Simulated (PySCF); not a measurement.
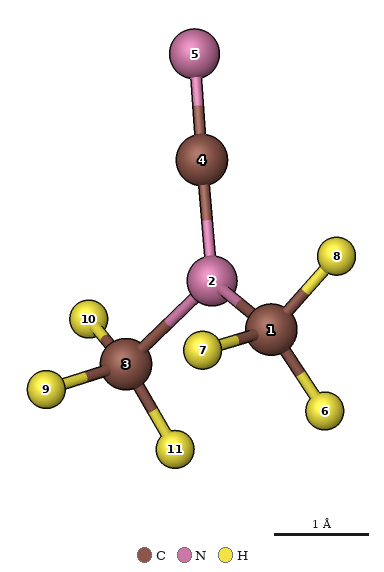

C₃H₆N₂, before the relaxation. The picture is a ball-and-stick view, seen from a free direction.

The start comes from GFN2-xTB. Its atoms were then displaced at random by about 0.01 Å.

Method: PBE0-D3(BJ)/def2-SVP geometry optimisation, gas phase (PySCF).

```xyz
11

C     1.3100    0.1582   -0.0933
N    -0.1556    0.2673   -0.1773
C    -0.9095   -0.9573    0.0023
C    -0.7028    1.4201    0.0829
N    -1.2593    2.4223    0.2386
H     1.6425   -0.5053   -0.8643
H     1.6302   -0.1778    0.8851
H     1.7399    1.1707   -0.2827
H    -0.7019   -1.3903    1.0168
H    -1.9576   -0.7580   -0.0769
H    -0.5979   -1.6758   -0.7469
```

### Where does the relaxation end?

The largest move after the best rigid fit is that of H10, 0.085 Å. By element the largest moves are H 0.085 Å, N 0.083 Å, C 0.036 Å. Near-neighbour distances that change, for instance: C1–H6 1.070 → 1.101 Å, N2–C4 1.302 → 1.329 Å, C1–N2 1.472 → 1.448 Å, C1–H7 1.083 → 1.106 Å. Bond angles that change, for instance: N2–C4–N5 174.8° → 178.3°, H6–C1–H7 111.5° → 108.5°, H10–C3–H11 110.7° → 108.3°. The energy falls by 0.107 eV in 8 geometry steps.

Final geometry:

```xyz
11

C     1.3001    0.1798   -0.1097
N    -0.1440    0.2641   -0.1734
C    -0.8971   -0.9592    0.0101
C    -0.7299    1.4235    0.1064
N    -1.2482    2.4450    0.3179
H     1.6574   -0.5544   -0.8484
H     1.6570   -0.1275    0.8910
H     1.7380    1.1561   -0.3530
H    -0.7722   -1.3783    1.0258
H    -1.9636   -0.7653   -0.1611
H    -0.5595   -1.7097   -0.7213
```

The end point in the same view:

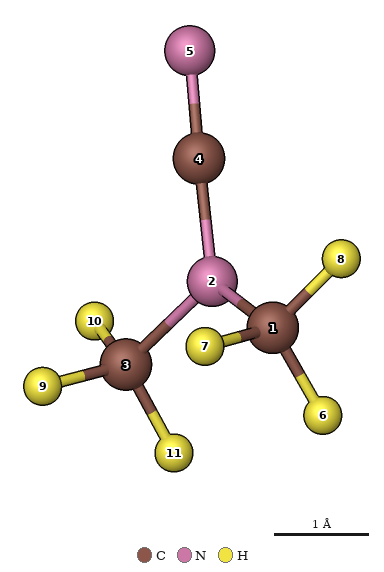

The PBE0-D3(BJ)/def2-SVP geometry optimisation behind this (11 atoms in its input) took 26 s on one thread of Arm Neoverse V1, with a peak memory of 0.41 GiB. The host was shared with other jobs, which can slow a run.
